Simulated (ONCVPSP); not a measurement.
# Pseudopotential generation, with input and output: S

- system: sulfur (S, Z = 16), core [Ne], reference valence 3s2 3p4, valence charge 6.
- method: ONCV potential, PW91, scalar-relativistic, made with ONCVPSP 4.0.1

### Input
```
# ATOM AND REFERENCE CONFIGURATION
# atsym  z   nc   nv     iexc    psfile
  S 16.00    3    2  -109134      upf
#
#   n    l    f
    1    0    2.00
    2    0    2.00
    2    1    6.00
    3    0    2.00
    3    1    4.00
#
# PSEUDOPOTENTIAL AND OPTIMIZATION
# lmax
    2
#
#   l,   rc,      ep,       ncon, nbas, qcut
    0    1.30    0.00    4    9    4.10
    1    1.20    0.00    5    9    6.10
    2    1.15    0.06    3    6    7.40
#
# LOCAL POTENTIAL
# lloc, lpopt,  rc(5),   dvloc0
    4    5    0.90   -1.00
#
# VANDERBILT-KLEINMAN-BYLANDER PROJECTORs
# l, nproj, debl
    0    2    1.60
    1    2    1.60
    2    3    1.60
#
# MODEL CORE CHARGE
# icmod, fcfact, rcfact
    3    5.25    1.40
#
# LOG DERIVATIVE ANALYSIS
# epsh1, epsh2, depsh
   -2.00    5.00    0.02
#
# OUTPUT GRID
# rlmax, drl
    6.00    0.01
#
# TEST CONFIGURATIONS
# ncnf
    4
# nvcnf
#   n    l    f
    2
    3    0    2.00
    3    1    3.00
#
    2
    3    0    2.00
    3    1    2.00
#
    2
    3    0    2.00
    3    1    1.00
#
    2
    3    0    1.00
    3    1    4.00
#
```

Hardware: 1 CPU thread, shared host.

Run as:
```bash
oncvpsp.x < S.dat > S.out
```

### Output (extracts)
```
ONCVPSP  (Optimized Norm-Conservinng Vanderbilt PSeudopotential)
scalar-relativistic version 4.0.1

#   n    l    f        energy (Ha)
    1    0    2.00    -8.8451487E+01
    2    0    2.00    -7.7830325E+00
    2    1    6.00    -5.7588115E+00
    3    0    2.00    -6.3591274E-01
    3    1    4.00    -2.5927738E-01

Reference configufation results
  iterations    25
  all-electron total energy (Ha)   -3.99207502D+02

Begin loop to  construct optimized pseudo wave functions
and semi-local pseudopoentials for all angular momenta

   Wellstate for l =  0  n =  4
     eigenvalue =   0.9641
     asymptotic potential =   1.4641
     half-point radius =  2.9121

Calculating optimized projector #   1

 for l=   0

    Fraction of norm inside rc  0.287620
    Optimizing pswf for qcut=   4.09 a_B^-1,  ecut=   8.37 Ha
    Residual kinetic energy error=  1.01D-02 Ha

    Energy error per electron        Cutoff
         Ha          eV             Ha
         0.01000     0.27211        8.48
         0.00100     0.02721       38.90
         0.00010     0.00272      125.55
         0.00001     0.00027      145.35

Calculating optimized projector #   2

 for l=   0

    Fraction of norm inside rc  0.135545
    Optimizing pswf for qcut=   4.09 a_B^-1,  ecut=   8.37 Ha
    Residual kinetic energy error=  1.48D-02 Ha

    Energy error per electron        Cutoff
         Ha          eV             Ha
         0.01000     0.27211        9.35
         0.00100     0.02721       73.07
         0.00010     0.00272      177.28
         0.00001     0.00027      206.84

   Wellstate for l =  1  n =  4
     eigenvalue =   1.3407
     asymptotic potential =   1.8407
     half-point radius =  2.8958

Calculating optimized projector #   1

 for l=   1

    Fraction of norm inside rc  0.141521
    Optimizing pswf for qcut=   6.09 a_B^-1,  ecut=  18.56 Ha
    Residual kinetic energy error=  5.20D-03 Ha

    Energy error per electron        Cutoff
         Ha          eV             Ha
         0.01000     0.27211        4.95
         0.00100     0.02721      137.52
         0.00010     0.00272      177.20
         0.00001     0.00027      196.27

Calculating optimized projector #   2

 for l=   1

    Fraction of norm inside rc  0.127343
    Optimizing pswf for qcut=   6.09 a_B^-1,  ecut=  18.56 Ha
    Residual kinetic energy error=  2.84D-02 Ha

    Energy error per electron        Cutoff
         Ha          eV             Ha
         0.01000     0.27211       35.66
         0.00100     0.02721      196.07
         0.00010     0.00272      234.15
         0.00001     0.00027      255.90

   Wellstate for l =  2  n =  3
     eigenvalue =   0.0600
     asymptotic potential =   0.5600
     half-point radius = 28.2747

   Wellstate for l =  2  n =  4
     eigenvalue =   1.6600
     asymptotic potential =   2.1600
     half-point radius =  3.0987

   Wellstate for l =  2  n =  5
     eigenvalue =   3.2600
     asymptotic potential =   3.7600
     half-point radius =  3.1597

Calculating optimized projector #   1

 for l=   2

    Fraction of norm inside rc  0.002118
    Optimizing pswf for qcut=   7.41 a_B^-1,  ecut=  27.43 Ha
    Residual kinetic energy error=  2.14D-05 Ha

    Energy error per electron        Cutoff
         Ha          eV             Ha
         0.01000     0.27211        2.06
         0.00100     0.02721       10.33
         0.00010     0.00272       20.93
         0.00001     0.00027       34.15

Calculating optimized projector #   2

 for l=   2

    Fraction of norm inside rc  0.155725
    Optimizing pswf for qcut=   7.41 a_B^-1,  ecut=  27.43 Ha
    Residual kinetic energy error=  4.21D-03 Ha

    Energy error per electron        Cutoff
         Ha          eV             Ha
         0.01000     0.27211       23.93
         0.00100     0.02721       33.47
         0.00010     0.00272       89.73
         0.00001     0.00027      191.53

Calculating optimized projector #   3

 for l=   2

    Fraction of norm inside rc  0.113075
    Optimizing pswf for qcut=   7.41 a_B^-1,  ecut=  27.43 Ha
    Residual kinetic energy error=  9.37D-03 Ha

    Energy error per electron        Cutoff
         Ha          eV             Ha
         0.01000     0.27211       27.11
         0.00100     0.02721       36.61
         0.00010     0.00272       97.62
         0.00001     0.00027      151.75

Construct Vanderbilt / Kleinmman-Bylander projectors

B matrix Hermiticity error, ll=   0
   1   2    1.0194E-04

  Orthonormal projector coefficients  1.5376E+01  4.0771E+00

B matrix Hermiticity error, ll=   1
   1   2    7.7654E-05

  Orthonormal projector coefficients -3.5039E+01  4.3690E+00

B matrix Hermiticity error, ll=   2
   1   2    6.5447E-06
   1   3   -1.3359E-05
   2   3    7.1309E-05

  Orthonormal projector coefficients -9.8139E+01 -5.8185E+00 -2.1322E+00

Model core correction analysis
  based on d2Exc/dn_idn_j

d2excae - all-electron derivatives

   -3.532358D-02   -2.872995D-02
   -2.873086D-02   -2.670598D-02

d2excps - pseudofunction derivatives with no core correction

   -3.771653D-02   -3.034011D-02
   -3.034170D-02   -2.770876D-02

rms 2nd derivative error    1.726209E-03

rmatch, rhocmatch    0.9302    1.8437

Teter function model core charge with specified parameters

d2excps - pseudofunction derivatives with core correction

   -3.419662D-02   -2.815450D-02
   -2.815535D-02   -2.637832D-02

rms 2nd derivative error    7.140979E-04

Pseudoatom total energy  -10.162808

Diagnostic tests using Vanderbilt-Kleinman-Bylander pseudopotentials
  1 or more projectors used as specified by nproj input data

   l    rcore       rmatch      e in        delta e   norm test  slope test

   0   1.3003484   1.3398298  -0.6359127  -0.0000041   1.0000380   0.9999907
   0   1.3003484   1.3398298   0.9640873   0.0000120   1.0002026   1.0002026

   1   1.2030564   1.2395838  -0.2592774   0.0000081   1.0000483   1.0000369
   1   1.2030564   1.2395838   1.3407226   0.0000341   1.0001475   1.0001475

   2   1.1537192   1.1887486   0.0600000  -0.0003044   1.0001001   1.0001001
   2   1.1537192   1.1887486   1.6600000  -0.0002661   1.0001088   1.0001088
   2   1.1537192   1.1887486   3.2600000  -0.0001344   1.0001602   1.0001602

 Testing for bound ghosts
   n   l    E NL Schr. Eq   E Basis Diag.   E Cutoff

   1   0       -0.635917       -0.620178    204.97

       1                       -3.952002    271.12  WARNING - GHOST(-)
   2   1       -0.259269       -0.186075    271.12

       2                      -10.780212    191.90  WARNING - GHOST(-)

 Testing for highly-localized positive-energy ghosts
       l    <radius>/rc     E Basis Diag.   E Cutoff

       0        0.427185        4.134761    204.97  WARNING - GHOST(+)

Test configuration 0

   n   l     f        eae           eps        diff
   1   0  2.0000  -88.45148702
   2   0  2.0000   -7.78303251
   2   1  6.0000   -5.75881147
   3   0  2.0000   -0.63591274   -0.63591685   -4.11D-06
   3   1  4.0000   -0.25927738   -0.25926929    8.09D-06

    Total energies and differences
      AE_ref= -3.99207502D+02  AE_tst= -3.99207502D+02  dif=  0.00D+00
      PS_ref= -1.01628084D+01  PS_tst= -1.01628084D+01  dif= -1.78D-14
      PSP excitation error=  1.78D-14

Test configuration 1

   n   l     f        eae           eps        diff
   1   0  2.0000  -88.89243407
   2   0  2.0000   -8.21496741
   2   1  6.0000   -6.19170223
   3   0  2.0000   -1.01743293   -1.01739135    4.16D-05
   3   1  3.0000   -0.61930279   -0.61917861    1.24D-04

    Total energies and differences
      AE_ref= -3.99207502D+02  AE_tst= -3.98773123D+02  dif=  4.34D-01
      PS_ref= -1.01628084D+01  PS_tst= -9.72844964D+00  dif=  4.34D-01
      PSP excitation error=  1.99D-05

Test configuration 2

   n   l     f        eae           eps        diff
   1   0  2.0000  -89.42524213
   2   0  2.0000   -8.72945336
   2   1  6.0000   -6.70803892
   3   0  2.0000   -1.45020472   -1.44996327    2.41D-04
   3   1  2.0000   -1.03076676   -1.03025563    5.11D-04

    Total energies and differences
      AE_ref= -3.99207502D+02  AE_tst= -3.97951931D+02  dif=  1.26D+00
      PS_ref= -1.01628084D+01  PS_tst= -8.90749046D+00  dif=  1.26D+00
      PSP excitation error=  2.53D-04

Test configuration 3

   n   l     f        eae           eps        diff
   1   0  2.0000  -90.04111987
   2   0  2.0000   -9.31611833
   2   1  6.0000   -7.29759088
   3   0  2.0000   -1.92294172   -1.92221720    7.25D-04
   3   1  1.0000   -1.48335410   -1.48196126    1.39D-03

    Total energies and differences
      AE_ref= -3.99207502D+02  AE_tst= -3.96698030D+02  dif=  2.51D+00
      PS_ref= -1.01628084D+01  PS_tst= -7.65441334D+00  dif=  2.51D+00
      PSP excitation error=  1.08D-03

Test configuration 4

   n   l     f        eae           eps        diff
   1   0  2.0000  -88.94385486
   2   0  2.0000   -8.26579252
   2   1  6.0000   -6.24189276
   3   0  1.0000   -1.04172879   -1.04190438   -1.76D-04
   3   1  4.0000   -0.64032833   -0.64033271   -4.38D-06

    Total energies and differences
      AE_ref= -3.99207502D+02  AE_tst= -3.98373342D+02  dif=  8.34D-01
      PS_ref= -1.01628084D+01  PS_tst= -9.32853489D+00  dif=  8.34D-01
      PSP excitation error= -1.13D-04
```

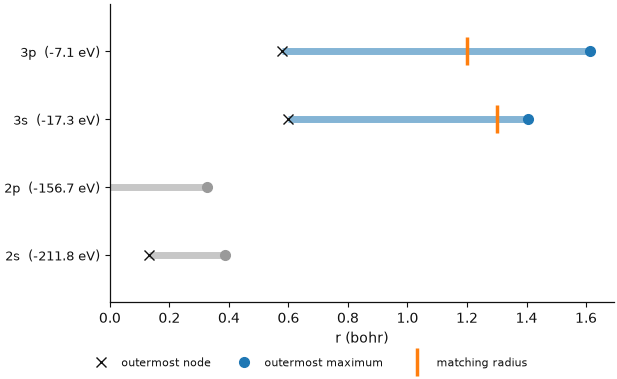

**Figure 1.** Outer shells of the all-electron reference atom: each bar runs from the outermost node (or the nucleus) to the outermost maximum of u(r); the tick is the radius chosen for the pseudo-wave. Shells without a tick have no pseudo-wave of their own. Levels, nodes and maxima are from ld1.x, scalar-relativistic.

- Radii against the shells: 3s: 1.30 bohr, between node and maximum; 3p: 1.20 bohr, between node and maximum.

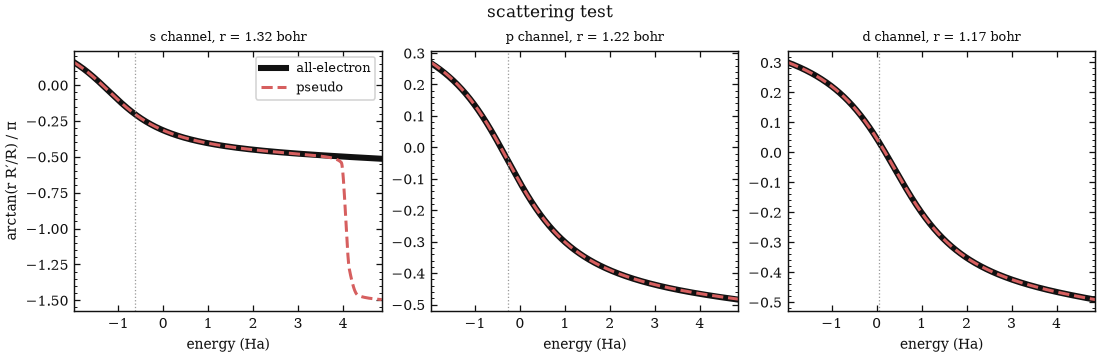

**Figure 2.** Unwrapped phase arctan(r R′/R) in units of π against energy, all-electron (solid) and pseudo (dashed); the pseudo phase is matched to the all-electron one at the reference energy. Here R(r) is the radial function. A near-vertical step is a level narrower than the spacing of the points behind the curves. The dotted line marks the reference energy of the channel. Not drawn: f: not judged.

- Ghost states: Going away from the reference energies, the phases part by more than π/2 in: s at about 4.1 Ha (above its reference energy, pseudo phase lower, at the flagged ghost). Such a step is either a state that only one of the two atoms has or an ordinary level shifted in energy. The separate test gives: GHOST(-) flagged for p at -107.5 eV, d at -293.3 eV; GHOST(+) flagged for s at 112.5 eV. The bound ghosts lie below the range of the plot.
- Range over which the phases agree within 0.05 rad: s: up to about 3.8 Ha; p: over the whole range drawn; d: over the whole range drawn.

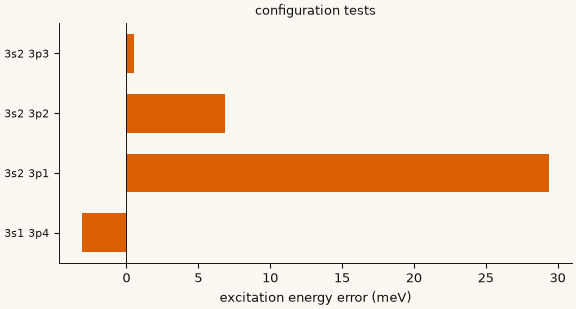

**Figure 3.** Errors, all-electron minus pseudo, of the energies of valence configurations relative to the unpolarised reference 3s2 3p4.

- Worst configuration: 3s2 3p1 (charge +3): the error is +29 meV on an all-electron energy of +68.29 eV relative to the reference, or 0.043 %.
- Configurations within 10 meV and within 50 meV: 3 and 4 of 4. The potential isn't sound: its ghost test gives GHOST(-) flagged for p at -107.5 eV, d at -293.3 eV; GHOST(+) flagged for s at 112.5 eV.

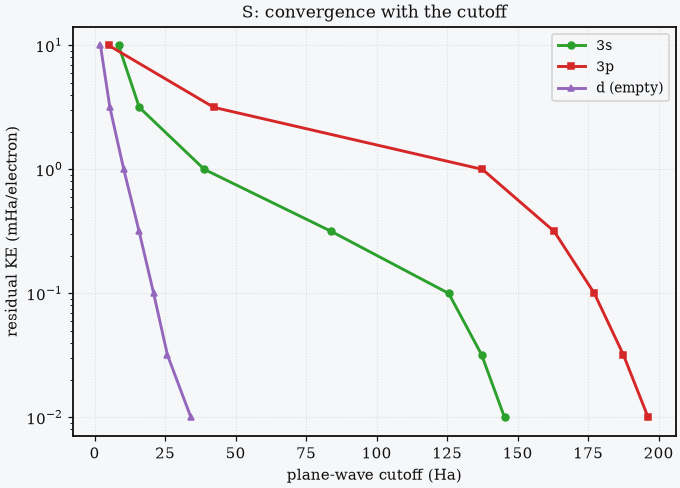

**Figure 4.** Residual kinetic energy of the pseudo-waves (the first of each channel, and further valence shells) beyond the plane-wave cutoff, as the generator prints it.

- Hardest wave at 1 mHa per electron: 3p, with rc = 1.20 bohr and qcut = 6.1 1/bohr. The optimisation minimises, but can't always remove, the kinetic energy above qcut²/2 = 18.6 Ha, and a larger rc would as a rule soften the wave at some cost in transferability.
- Cutoffs for the occupied states: 138 Ha for 1 mHa and 177 Ha for 0.1 mHa per electron. The first is set by 3p.
- Cutoffs for 1 mHa per electron: 3p: 138 Ha; 3s: 39 Ha; d (empty): 10 Ha.

### Key numbers

- outcome: generated, with a ghost state
- cutoffs needed: 138 Ha and 177 Ha (the cutoffs at which the residual kinetic energy of the hardest occupied pseudo-wave falls to 1 and 0.1 mHa per electron)
- ghost test: GHOST(-) flagged for p at -107.5 eV, d at -293.3 eV; GHOST(+) flagged for s at 112.5 eV
- largest excitation error: +29 meV (all-electron minus pseudo) for 3s2 3p1, out of 4 test configurations
- rms error of d²Exc/dni dnj: 1.73 mHa without and 0.71 mHa with the model core
- range over which the phases arctan(r R′/R) at the test radius agree within 0.05 rad (a looser test near the poles than one of phase shifts): s: up to about 3.8 Ha; p: over the whole range computed; d: over the whole range computed; f: not judged, local potential alone
- wall time: 6.9 s

### Remarks

The potential has a bound ghost state, so it can't be used as it stands. The scattering phases part by more than π/2 and stay apart in s from about 4.1 Ha: a level there is either far displaced or one that only the pseudo-atom has.
